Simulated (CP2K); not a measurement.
# Chlorotrifluoromethane: bond lengths and angles

Chlorotrifluoromethane (CClF₃), its geometry optimised with PBE in CP2K.

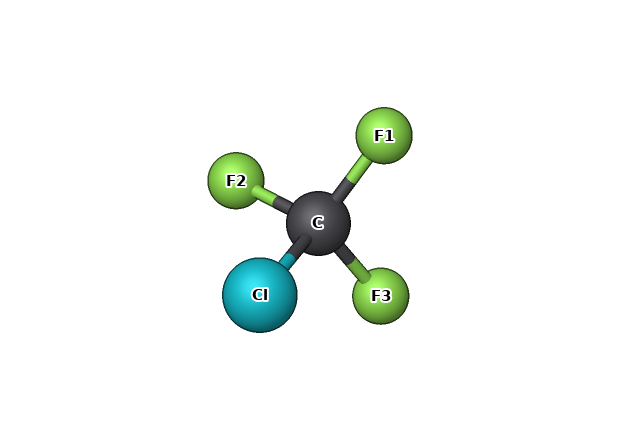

The atoms don't lie in one plane. Among the bonds the shortest is a C–F bond with 1.345 Å, the longest a C–Cl bond with 1.769 Å. The four neighbours of C form a tetrahedron.

| bond | length (Å) |
| --- | --- |
| F1–C | 1.353 |
| C–F2 | 1.345 |
| C–F3 | 1.353 |
| C–Cl | 1.769 |

| angle | degrees |
| --- | --- |
| F1–C–F2 | 107.6 |
| F1–C–F3 | 109.9 |
| F1–C–Cl | 110.4 |
| F2–C–F3 | 107.7 |
| F2–C–Cl | 110.9 |
| F3–C–Cl | 110.3 |

Cost of the run (CP2K, relaxation, PBE, CClF3, 5 atoms, basis TZV2P-MOLOPT): 66 s of wall time on 2 threads of Arm Neoverse V1, shared host.
